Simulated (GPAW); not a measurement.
# 1 ML Fe on Ir(111), fcc site, 1 substrate layers: a ladder in the plane-wave cutoff

Aim: see how far moments and order energies of 1 ML Fe on Ir(111), fcc site, 1 substrate layers move with the plane-wave cutoff, and what each rung costs.

Program: GPAW 26.7.0. Level of theory: PBE; plane waves with GPAW's PAW setups, scalar-relativistic. Results are calculated unless marked as measured.

### Step 1. The starting structure

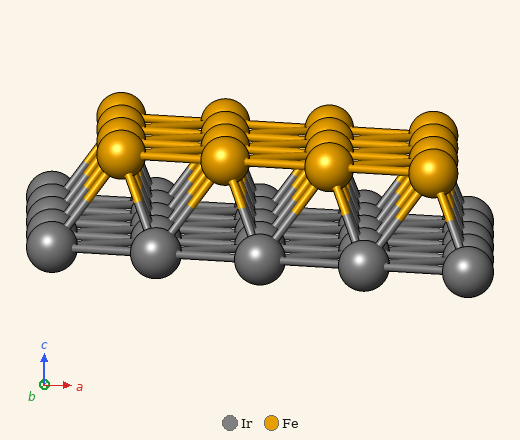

The starting structure, seen nearly edge on (iridium grey, iron orange). 4×4×1 cells are drawn. Some periodic images of atoms are drawn too.

The cell holds 2 atoms: 1 Ir and 1 Fe. Its edges and angles: a = 2.709 Å, b = 2.709 Å, c = 16.095 Å, α = 90.0°, β = 90.0°, γ = 120.0°. pseudomorphic film on the substrate's lattice, hard-sphere layer spacings, unrelaxed, 14 A of vacuum. Vacuum lies along c.

### Step 2. Rung 1 (250 eV), start ferro +

The ladder starts at a low cutoff and climbs, to see from where on the results stand still.

order1.py

```python
import json
import numpy as np
from ase import Atoms
from ase.parallel import paropen, parprint
from gpaw import GPAW

atoms = Atoms(['Ir', 'Fe'],
    cell=[[2.709068, 0.0, 0.0],
         [-1.354534, 2.346121, 0.0],
         [0.0, 0.0, 16.095099]],
    scaled_positions=[[0.0, 0.0, 0.434915],
         [0.666667, 0.333333, 0.565085]],
    pbc=True,
    magmoms=[0.0, 2.8])
atoms.calc = GPAW(mode={'name': 'pw', 'ecut': 250},
    xc='PBE',
    kpts={'size': (12, 12, 1), 'gamma': True},
    occupations={'name': 'fermi-dirac', 'width': 0.1},
    convergence={'density': 1e-05, 'energy': 1e-05},
    maxiter=200,
    symmetry={'tolerance': 1e-4},
    txt='order1.txt')
e = atoms.get_potential_energy(force_consistent=True)
res = {'free_energy': e, 'energy_sigma0': atoms.get_potential_energy(), 'fermi_energy': atoms.calc.get_fermi_level()}
res['moments'] = atoms.get_magnetic_moments().tolist()
res['total'] = atoms.get_magnetic_moment()
parprint('site moments (muB):', np.round(res['moments'], 3))
parprint(f"total moment: {res['total']:.3f} muB")
parprint(f'free energy: {e:.6f} eV')
atoms.calc.write('order1.gpw')
with paropen('results.json', 'w') as f:
    json.dump(res, f)
```

Run with:

```bash
$ OMP_NUM_THREADS=1 mpirun -n 2 gpaw python order1.py > order1.log
```

Numbers of over 12 decimals in the logs are rounded to 6 here.

Output:

```text
site moments (muB): [0.137 2.871]
total moment: 3.141 muB
free energy: -16.064570 eV

--- order1.txt ---
Input parameters:
  mode=PW(ecut=250),
  convergence={'density': 1e-05, 'energy': 1e-05},
  kpts=MonkhorstPack(size=(12, 12, 1), gamma=True),
  maxiter=200,
  occupations=Occupations(name='fermi-dirac', width=0.1),
  symmetry=Symmetry(tolerance=0.0001),
  xc=XC(name='PBE')

Diagonalizing LCAO Hamiltonian
Converting LCAO to pw mode

           Fe

       Ir

Atoms  # Å, Bohr magnetons
|   | symbol |        x |        y |        z |    initial magnetic moments |
|---|--------|----------|----------|----------|-----------------------------|
| 0 |     Ir | 0.000000 | 0.000000 | 7.000000 | ( 0.0000,  0.0000,  0.0000) |
| 1 |     Fe | 1.354535 | 0.782040 | 9.095099 | ( 0.0000,  0.0000,  2.8000) |

Unit cell  # Å
| periodic |         x |        y |         z |   lengths |     angles |
|----------|-----------|----------|-----------|-----------|------------|
|      yes |  2.709068 | 0.000000 |  0.000000 |  2.709068 |  90.000000 |
|      yes | -1.354534 | 2.346121 |  0.000000 |  2.709067 |  90.000000 |
|      yes |  0.000000 | 0.000000 | 16.095099 | 16.095099 | 120.000007 |

Number of symmetries: 6

BZ-sampling:
  Number of BZ points: 144
  Number of IBZ points: 19

  Monkhorst-Pack size: [12, 12, 1]
  Monkhorst-Pack shift: [0.041667, 0.041667, 0.0]

Plane wave coefficients: 953
Cutoff: 250.0 eV

Spin-components: 2 (collinear spins)
Bands:           20
Projectors:      12
Spin-degeneracy: 1
Datatype:        complex128

Parallelization:
  kpt:    2
  domain: 1
  band:   1

Density:
  Valence electrons: 23.0
  Components: 2
  Grid points: [10 10 60]
  Charge: 0.0  # |e|

Potential:
  Grid points: [10 10 60]

[... setups left out ...]
Reference energy: -519104.303936  # eV

eigensolver:
  PPCG
  Converge bands: occupied
  niter=2

density mixing:
  MSR1-Mixer
  Pratt-step length: 0.05
  Maximum mixing coefficient: 0.75
  Old densities: 10
  SVD Regularization: 0.005
  Good broyden scale: 1.0
  Trust region scale: 1.0
  Backstep threshold: 4.0
  History deletion threshold: 6.0
  Fourier metric: weight=20.0, sigma=0.015

occupation numbers:
  Fermi-Dirac:
    width: 0.1000  # eV

poisson solver:
  ecut: 2000.0  # eV

xc functional:
  name: PBE with 2 nearest neighbor stencil

convergence criteria:
- Maximum integral of absolute [dens]ity change: 1e-05 electrons / valence electron
- Maximum [total energy] change in last 3 cyles: 1e-05 eV / valence electron
- Maximum integral of absolute [eigenst]ate change: 4e-08 eV^2 / valence electron
maximum number of iterations: 200

SCF iterations
|iter     |      energy | eigst |  dens |  magmom |
|---------|-------------|-------|-------|---------|
|iter:   1|       0s |  -16.760860 | +0.03 |       |  +2.8029|
|iter:   2|       1s |  -16.415727 | -1.43 | -0.87 |  +2.7802|
|iter:   3|       1s |  -16.163294 | -2.26 | -0.96 |  +2.7997|
|iter:   4|       2s |  -15.978796 | -1.87 | -1.12 |  +2.8234|
|iter:   5|       2s |  -15.949666 | -2.01 | -1.24 |  +2.8583|
|iter:   6|       3s |  -15.962918 | -2.59 | -1.38 |  +2.8954|
|iter:   7|       3s |  -15.987982 | -2.78 | -1.48 |  +2.9492|
|iter:   8|       3s |  -16.003805 | -2.92 | -1.66 |  +3.0218|
|iter:   9|       4s |  -16.009006 | -3.36 | -1.92 |  +3.0790|
|iter:  10|       4s |  -16.011134 | -3.96 | -2.12 |  +3.1057|
|iter:  11|       5s |  -16.010763 | -4.20 | -2.53 |  +3.1367|
|iter:  12|       5s |  -16.011072 | -5.42 | -2.78 |  +3.1379|
|iter:  13|       6s |  -16.011080 | -6.34 | -3.44 |  +3.1404|
|iter:  14|       6s |  -16.011079c| -7.12 | -3.90 |  +3.1408|
|iter:  15|       7s |  -16.011071c| -7.92c| -4.23 |  +3.1409|
|iter:  16|       7s |  -16.011070c| -7.84c| -4.70 |  +3.1410|
|iter:  17|       7s |  -16.011070c| -8.43c| -5.35c|  +3.1410|

Converged in 17 steps
Energy contributions relative to reference atoms: (reference = -519104.303936)

Energy contributions:
  Kinetic:           6.332925
  Coulomb:          -6.370068
  Zero:              0.796673
  External:          0.000000
  Xc:              -16.717101
  Entropy:          -0.106999
  Spinorbit:         0.000000
  ----------------------------
  Free energy:     -16.064570
  Extrapolated:    -16.011070

dipole moment: (-2.692551, -9.791124, 0.032288)  # |e|*Ang

Total magnetic moment: (0.000000, 0.000000, 3.141033)

Local magnetic moments
|        x |        y |        z |
|----------|----------|----------|
| 0.000000 | 0.000000 | 0.136760 |  # Ir   0
| 0.000000 | 0.000000 | 2.871463 |  # Fe   1

Fermi level: -0.433
Eigenvalues  # (at kpt = [-0.000, -0.000, 0.000])
| band index |      eig [eV] | occ [0-1] |      eig [eV] | occ [0-1] |
|------------|---------------|-----------|---------------|-----------|
|          0 |       -49.335 |     1.000 |       -49.205 |     1.000 |
|        ... |               |           |               |           |
|          4 |        -6.235 |     1.000 |        -5.818 |     1.000 |
|          5 |        -3.373 |     1.000 |        -3.124 |     1.000 |
|          6 |        -3.346 |     1.000 |        -3.124 |     1.000 |
|          7 |        -3.346 |     1.000 |        -2.202 |     1.000 |
|          8 |        -2.903 |     1.000 |        -0.837 |     0.983 |
|          9 |        -2.903 |     1.000 |        -0.837 |     0.983 |
|         10 |        -2.258 |     1.000 |        -0.560 |     0.781 |
|         11 |        -2.073 |     1.000 |         0.270 |     0.001 |
|         12 |        -2.072 |     1.000 |         0.293 |     0.001 |
|         13 |        -0.070 |     0.026 |         0.293 |     0.001 |
|         14 |        -0.070 |     0.026 |         1.130 |     0.000 |
|         15 |        -0.009 |     0.014 |         1.130 |     0.000 |
|         16 |         4.033 |     0.000 |         4.207 |     0.000 |
|         17 |         4.424 |     0.000 |         4.580 |     0.000 |
|         18 |         6.045 |     0.000 |         6.185 |     0.000 |
|         19 |         7.151 |     0.000 |         7.381 |     0.000 |

No gap
No difference between direct/indirect transitions
```

Run time: 9.6 s. Hardware: 2 MPI ranks of Arm Neoverse V2, shared host; peak memory 0.33 GiB.

Spin moment in the augmentation sphere by atom:

```tsv
atom	spin moment in the augmentation sphere (μB)
Ir1	0.14
Fe2	2.87
```

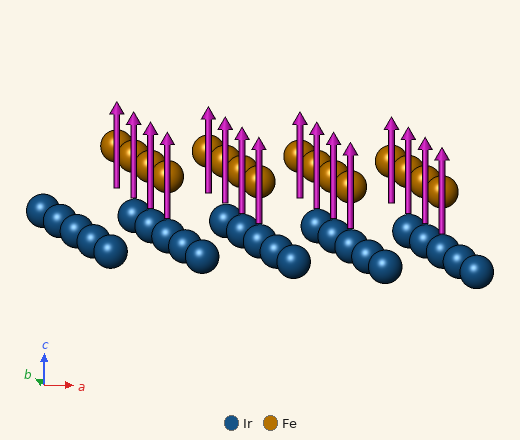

Spin moment in the augmentation sphere as arrows, the longest 2.87 μB. Up and down stand for the sign. Arrows give size and sign along the axis of quantisation, drawn up and down the page. 4×4×1 cells are drawn. Some periodic images of atoms are drawn too.

This step gave:

```yaml
magnetization: 3.141 μB
final_state: ferromagnetic
```

After 17 cycles the largest moment stands at 2.87 μB.

### Step 3. Rung 1 (250 eV), start antiferro q=(0,1/2,0) +-

The second start gives the energy difference between the two end states, the quantity that is followed up the ladder. Its q is in fractions of the reciprocal vectors of the first run's cell.

order2.py

```python
import json
import numpy as np
from ase import Atoms
from ase.parallel import paropen, parprint
from gpaw import GPAW

atoms = Atoms(['Ir', 'Ir', 'Fe', 'Fe'],
    cell=[[2.709068, 0.0, 0.0],
         [-2.709068, 4.692242, 0.0],
         [0.0, 0.0, 16.095099]],
    scaled_positions=[[0.0, 0.0, 0.434915],
         [0.0, 0.5, 0.434915],
         [0.666667, 0.1666665, 0.565085],
         [0.666667, 0.6666665, 0.565085]],
    pbc=True,
    magmoms=[0.0, 0.0, 2.8, -2.8])
atoms.calc = GPAW(mode={'name': 'pw', 'ecut': 250},
    xc='PBE',
    kpts={'size': (12, 6, 1), 'gamma': True},
    occupations={'name': 'fermi-dirac', 'width': 0.1},
    convergence={'density': 1e-05, 'energy': 1e-05},
    maxiter=200,
    symmetry={'tolerance': 1e-4},
    txt='order2.txt')
e = atoms.get_potential_energy(force_consistent=True)
res = {'free_energy': e, 'energy_sigma0': atoms.get_potential_energy(), 'fermi_energy': atoms.calc.get_fermi_level()}
res['moments'] = atoms.get_magnetic_moments().tolist()
res['total'] = atoms.get_magnetic_moment()
parprint('site moments (muB):', np.round(res['moments'], 3))
parprint(f"total moment: {res['total']:.3f} muB")
parprint(f'free energy: {e:.6f} eV')
atoms.calc.write('order2.gpw')
with paropen('results.json', 'w') as f:
    json.dump(res, f)
```

Run with:

```bash
$ OMP_NUM_THREADS=1 mpirun -n 2 gpaw python order2.py > order2.log
```

Output:

```text
site moments (muB): [ 0.019 -0.019  2.778 -2.778]
total moment: -0.000 muB
free energy: -32.083844 eV

--- order2.txt ---
Input parameters:
  mode=PW(ecut=250),
  convergence={'density': 1e-05, 'energy': 1e-05},
  kpts=MonkhorstPack(size=(12, 6, 1), gamma=True),
  maxiter=200,
  occupations=Occupations(name='fermi-dirac', width=0.1),
  symmetry=Symmetry(tolerance=0.0001),
  xc=XC(name='PBE')

Diagonalizing LCAO Hamiltonian
Converting LCAO to pw mode

            Fe

              Fe
        Ir

          Ir

Atoms  # Å, Bohr magnetons
|   | symbol |         x |        y |        z |    initial magnetic moments |
|---|--------|-----------|----------|----------|-----------------------------|
| 0 |     Ir |  0.000000 | 0.000000 | 7.000000 | ( 0.0000,  0.0000,  0.0000) |
| 1 |     Ir | -1.354534 | 2.346121 | 7.000000 | ( 0.0000,  0.0000,  0.0000) |
| 2 |     Fe |  1.354535 | 0.782040 | 9.095099 | ( 0.0000,  0.0000,  2.8000) |
| 3 |     Fe |  0.000001 | 3.128161 | 9.095099 | ( 0.0000,  0.0000, -2.8000) |

Number of symmetries: 1

BZ-sampling:
  Number of BZ points: 72
  Number of IBZ points: 38

  Monkhorst-Pack size: [12, 6, 1]
  Monkhorst-Pack shift: [0.041667, 0.083333, 0.0]

Plane wave coefficients: 1872
Cutoff: 250.0 eV

Spin-components: 2 (collinear spins)
Bands:           32
Projectors:      24
Spin-degeneracy: 1
Datatype:        complex128

Parallelization:
  kpt:    2
  domain: 1
  band:   1

Density:
  Valence electrons: 46.0
  Components: 2
  Grid points: [10 20 60]
  Charge: 0.0  # |e|

Potential:
  Grid points: [10 20 60]

[... setups left out ...]
Reference energy: -1038208.607871  # eV

[...]
|iter:  19|      47s |  -31.981467c| -8.07c| -5.00 |  -0.0000|
|iter:  20|      49s |  -31.981469c| -8.18c| -5.21c|  -0.0000|

Converged in 20 steps
Energy contributions relative to reference atoms: (reference = -1038208.607871)

Energy contributions:
  Kinetic:           6.760851
  Coulomb:          -8.090153
  Zero:              1.600579
  External:          0.000000
  Xc:              -32.150371
  Entropy:          -0.204750
  Spinorbit:         0.000000
  ----------------------------
  Free energy:     -32.083844
  Extrapolated:    -31.981469

dipole moment: (-5.405604, -19.579767, 0.052203)  # |e|*Ang

Total magnetic moment: (0.000000, 0.000000, -0.000003)

Local magnetic moments
|        x |        y |         z |
|----------|----------|-----------|
| 0.000000 | 0.000000 |  0.018827 |  # Ir   0
| 0.000000 | 0.000000 | -0.018828 |  # Ir   1
| 0.000000 | 0.000000 |  2.777572 |  # Fe   2
| 0.000000 | 0.000000 | -2.777574 |  # Fe   3

Fermi level: -0.409
Eigenvalues  # (at kpt = [-0.000, 0.000, 0.000])
| band index |      eig [eV] | occ [0-1] |      eig [eV] | occ [0-1] |
|------------|---------------|-----------|---------------|-----------|
|          0 |       -49.925 |     1.000 |       -49.925 |     1.000 |
|        ... |               |           |               |           |
|         15 |        -2.873 |     1.000 |        -2.873 |     1.000 |
|         16 |        -2.631 |     1.000 |        -2.631 |     1.000 |
|         17 |        -2.269 |     1.000 |        -2.269 |     1.000 |
|         18 |        -2.128 |     1.000 |        -2.128 |     1.000 |
[...]
|         28 |         1.169 |     0.000 |         1.169 |     0.000 |
|         29 |         1.431 |     0.000 |         1.431 |     0.000 |
|         30 |         2.567 |     0.000 |         2.567 |     0.000 |
|         31 |         4.169 |     0.000 |         4.169 |     0.000 |

No gap
No difference between direct/indirect transitions
```

Run time: 55 s. Hardware: 2 MPI ranks; peak memory 0.45 GiB; 1.8 min of CPU time.

Spin moment in the augmentation sphere by atom:

```tsv
atom	spin moment in the augmentation sphere (μB)
Ir1	0.02
Ir2	-0.02
Fe3	2.78
Fe4	-2.78
```

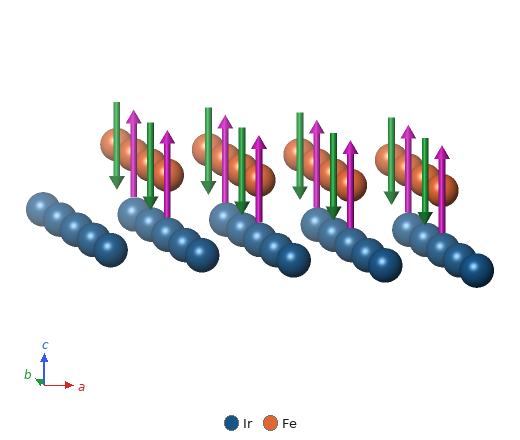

Spin moment in the augmentation sphere as arrows, the longest 2.78 μB. Up and down stand for the sign. Arrows give size and sign along the axis of quantisation, drawn up and down the page. The two directions have two colours. 4×2×1 cells are drawn. Some periodic images of atoms are drawn too.

This step gave:

| Property | Result |
| --- | --- |
| magnetization | 0 μB |
| final state | antiferromagnetic |

This start lies +22.6 meV a seeded atom from the first; its largest moment is 2.78 μB.

### Step 4. Rung 2 (325 eV), start ferro +

order1.py is the script of step 2 with these lines changed:

```diff
@@ -14,3 +14,3 @@
     magmoms=[0.0, 2.8])
-atoms.calc = GPAW(mode={'name': 'pw', 'ecut': 250},
+atoms.calc = GPAW(mode={'name': 'pw', 'ecut': 325},
     xc='PBE',
```

Run with:

```bash
$ OMP_NUM_THREADS=1 mpirun -n 2 gpaw python order1.py > order1.log
```

Output:

```text
site moments (muB): [0.143 2.877]
total moment: 3.151 muB
free energy: -16.418698 eV

--- order1.txt ---
Input parameters:
  mode=PW(ecut=325),
  convergence={'density': 1e-05, 'energy': 1e-05},
  kpts=MonkhorstPack(size=(12, 12, 1), gamma=True),
  maxiter=200,
  occupations=Occupations(name='fermi-dirac', width=0.1),
  symmetry=Symmetry(tolerance=0.0001),
  xc=XC(name='PBE')

Diagonalizing LCAO Hamiltonian
[...]
|          6 |        -3.326 |     1.000 |        -3.098 |     1.000 |
|          7 |        -3.326 |     1.000 |        -2.192 |     1.000 |
[...]
|         16 |         4.073 |     0.000 |         4.226 |     0.000 |
|         17 |         4.432 |     0.000 |         4.583 |     0.000 |
|         18 |         6.075 |     0.000 |         6.199 |     0.000 |
|         19 |         7.176 |     0.000 |         7.402 |     0.000 |

No gap
No difference between direct/indirect transitions

[key lines of the parts left out:]
Free energy:     -16.418698
Converged in 17 steps
dipole moment: (-2.700792, -9.780068, 0.031785)  # |e|*Ang
Fermi level: -0.434
```

Run time: 13 s. Hardware: 2 MPI ranks; peak memory 0.36 GiB.

Read from the output:

```yaml
magnetization: 3.151 μB
final_state: ferromagnetic
largest_moment: 2.877 μB
```

The largest moment moves by +0.01 μB from rung 1, at 1.3 times its CPU time.

### Step 5. Rung 2 (325 eV), start antiferro q=(0,1/2,0) +-

order2.py is the script of step 3 with these lines changed:

```diff
@@ -16,3 +16,3 @@
     magmoms=[0.0, 0.0, 2.8, -2.8])
-atoms.calc = GPAW(mode={'name': 'pw', 'ecut': 250},
+atoms.calc = GPAW(mode={'name': 'pw', 'ecut': 325},
     xc='PBE',
```

Run with:

```bash
$ OMP_NUM_THREADS=1 mpirun -n 2 gpaw python order2.py > order2.log
```

Output:

```text
site moments (muB): [ 0.021 -0.021  2.782 -2.782]
total moment: 0.000 muB
free energy: -32.787484 eV

--- order2.txt ---
Input parameters:
  mode=PW(ecut=325),
  convergence={'density': 1e-05, 'energy': 1e-05},
  kpts=MonkhorstPack(size=(12, 6, 1), gamma=True),
  maxiter=200,
  occupations=Occupations(name='fermi-dirac', width=0.1),
  symmetry=Symmetry(tolerance=0.0001),
  xc=XC(name='PBE')

[...]
|         17 |        -2.261 |     1.000 |        -2.261 |     1.000 |
[...]
|         27 |         0.838 |     0.000 |         0.838 |     0.000 |
|         28 |         1.177 |     0.000 |         1.177 |     0.000 |
|         29 |         1.387 |     0.000 |         1.387 |     0.000 |
|        ... |               |           |               |           |
|         31 |         4.197 |     0.000 |         4.197 |     0.000 |

No gap
No difference between direct/indirect transitions

[key lines of the parts left out:]
Free energy:     -32.787484
Converged in 20 steps
dipole moment: (-5.422739, -19.557528, 0.051536)  # |e|*Ang
Fermi level: -0.411
```

Wall time 88 s (2 MPI ranks); peak memory 0.54 GiB; 2.9 min of CPU time.

Numbers from this step:

* magnetization: 0 μB
* final state: antiferromagnetic
* largest moment: 2.782 μB

This start lies +25.0 meV a seeded atom from the first, a change of +2.3 meV since rung 1; its largest moment is 2.78 μB.

### Step 6. Rung 3 (400 eV), start ferro +

order1.py is the script of step 4 with these lines changed:

```diff
@@ -14,3 +14,3 @@
     magmoms=[0.0, 2.8])
-atoms.calc = GPAW(mode={'name': 'pw', 'ecut': 325},
+atoms.calc = GPAW(mode={'name': 'pw', 'ecut': 400},
     xc='PBE',
```

Run with:

```bash
$ OMP_NUM_THREADS=1 mpirun -n 2 gpaw python order1.py > order1.log
```

Output:

```text
site moments (muB): [0.145 2.882]
total moment: 3.151 muB
free energy: -16.649536 eV

--- order1.txt ---
Input parameters:
  mode=PW(ecut=400),
  convergence={'density': 1e-05, 'energy': 1e-05},
  kpts=MonkhorstPack(size=(12, 12, 1), gamma=True),
  maxiter=200,
  occupations=Occupations(name='fermi-dirac', width=0.1),
  symmetry=Symmetry(tolerance=0.0001),
  xc=XC(name='PBE')

Diagonalizing LCAO Hamiltonian
[...]
|          6 |        -3.332 |     1.000 |        -3.102 |     1.000 |
|          7 |        -3.332 |     1.000 |        -2.190 |     1.000 |
[...]
|         16 |         4.077 |     0.000 |         4.240 |     0.000 |
|         17 |         4.442 |     0.000 |         4.587 |     0.000 |
|         18 |         6.102 |     0.000 |         6.224 |     0.000 |
|         19 |         7.190 |     0.000 |         7.421 |     0.000 |

No gap
No difference between direct/indirect transitions

[key lines of the parts left out:]
Free energy:     -16.649536
Converged in 17 steps
dipole moment: (-2.714321, -9.768820, 0.032048)  # |e|*Ang
Fermi level: -0.436
```

It took 18 s on 2 MPI ranks; peak memory 0.4 GiB.

This step gave:

```yaml
magnetization: 3.151 μB
final_state: ferromagnetic
largest_moment: 2.882 μB
```

The largest moment is that of rung 2, at 1.4 times its CPU time.

### Step 7. Rung 3 (400 eV), start antiferro q=(0,1/2,0) +-

order2.py is the script of step 5 with these lines changed:

```diff
@@ -16,3 +16,3 @@
     magmoms=[0.0, 0.0, 2.8, -2.8])
-atoms.calc = GPAW(mode={'name': 'pw', 'ecut': 325},
+atoms.calc = GPAW(mode={'name': 'pw', 'ecut': 400},
     xc='PBE',
```

Run with:

```bash
$ OMP_NUM_THREADS=1 mpirun -n 2 gpaw python order2.py > order2.log
```

Output:

```text
site moments (muB): [ 0.021 -0.021  2.786 -2.786]
total moment: -0.000 muB
free energy: -33.249308 eV

--- order2.txt ---
Input parameters:
  mode=PW(ecut=400),
  convergence={'density': 1e-05, 'energy': 1e-05},
  kpts=MonkhorstPack(size=(12, 6, 1), gamma=True),
  maxiter=200,
  occupations=Occupations(name='fermi-dirac', width=0.1),
  symmetry=Symmetry(tolerance=0.0001),
  xc=XC(name='PBE')

[...]
|         17 |        -2.260 |     1.000 |        -2.260 |     1.000 |
[...]
|         27 |         0.834 |     0.000 |         0.834 |     0.000 |
|         28 |         1.181 |     0.000 |         1.181 |     0.000 |
|         29 |         1.387 |     0.000 |         1.387 |     0.000 |
|        ... |               |           |               |           |
|         31 |         4.204 |     0.000 |         4.204 |     0.000 |

No gap
No difference between direct/indirect transitions

[key lines of the parts left out:]
Free energy:     -33.249308
Converged in 23 steps
dipole moment: (-5.445780, -19.542136, 0.051899)  # |e|*Ang
Fermi level: -0.412
```

Run time: 2.2 min. Hardware: 2 MPI ranks; peak memory 0.62 GiB.

Numbers from this step:

* magnetization: 0 μB
* final state: antiferromagnetic
* largest moment: 2.786 μB

This start lies +24.9 meV a seeded atom from the first, a change of -0.1 meV since rung 2; its largest moment is 2.79 μB.

[end of part 1 of 2]

[Logs and program files are shortened in this print: banners, set-up blocks, solver, clock and traceback lines can be left out without a mark of their own.]

[Logs are printed without paths, hosts, clocks, repeated set-up lines and the standing remarks that a program may print on its own settings, such as how far it seeks lower states.]

[Hosts, paths, dates, database ids (printed as entryN), source tags and the programs' standing remarks are cut or masked in the printed files.]

[Where a cell is said to come from a database of computed structures, the database is the Materials Project.]
